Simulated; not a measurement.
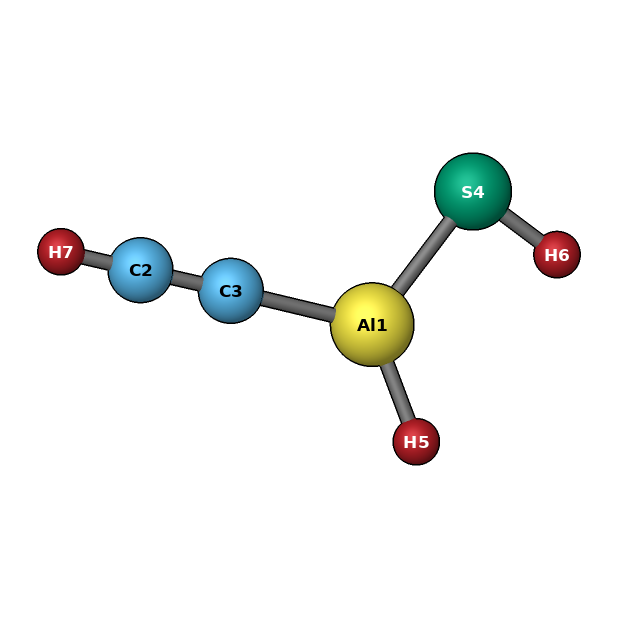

The questions are on Mulliken charges. The geometry was computed by an optimisation with PBE0-D4/def2-TZVP. No frequency run is at hand to confirm it as a minimum. Properties computed with RKS PBE0-D4/def2-TZVP.

List the Mulliken charges.

```json
{"atom": "Al1", "value (e)": "0.46"}
{"atom": "C2", "value (e)": "−0.11"}
{"atom": "C3", "value (e)": "−0.31"}
{"atom": "S4", "value (e)": "−0.32"}
{"atom": "H5", "value (e)": "−0.08"}
{"atom": "H6", "value (e)": "0.17"}
{"atom": "H7", "value (e)": "0.18"}
```

Mulliken values depend strongly on the basis set and can even reverse the polarity of a bond.

Timing: the PBE0-D4/def2-TZVP run behind this (7 atoms in its input) took 17 s of wall time on 2 threads of Arm Neoverse V2. The host was shared, so the time is rough. The program was a development build.
